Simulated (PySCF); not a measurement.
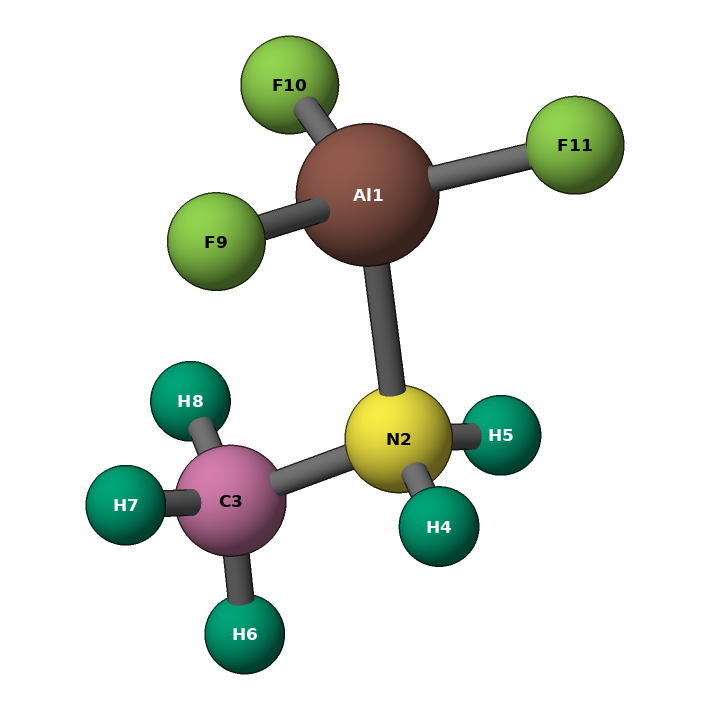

The questions are on IAO charges. The geometry was computed by an optimisation with PBE0-D3(BJ)/def2-SVP. No frequency run is at hand to confirm it as a minimum. Properties computed with PBE0/pcSseg-1 (pcSseg-2 on Al), gas phase (PySCF 2.14.0).

Give the IAO charges atom by atom.

| atom | value (e) |
| --- | --- |
| Al1 | 1.51 |
| N2 | −0.49 |
| C3 | −0.31 |
| H4 | 0.29 |
| H5 | 0.29 |
| H6 | 0.15 |
| H7 | 0.17 |
| H8 | 0.18 |
| F9 | −0.60 |
| F10 | −0.60 |
| F11 | −0.60 |

Time and hardware: the PBE0/pcSseg-1 Al:pcSseg-2 NMR shielding run behind this needed 13 s of wall time on one thread of Intel Xeon 6975P-C. Shared host.
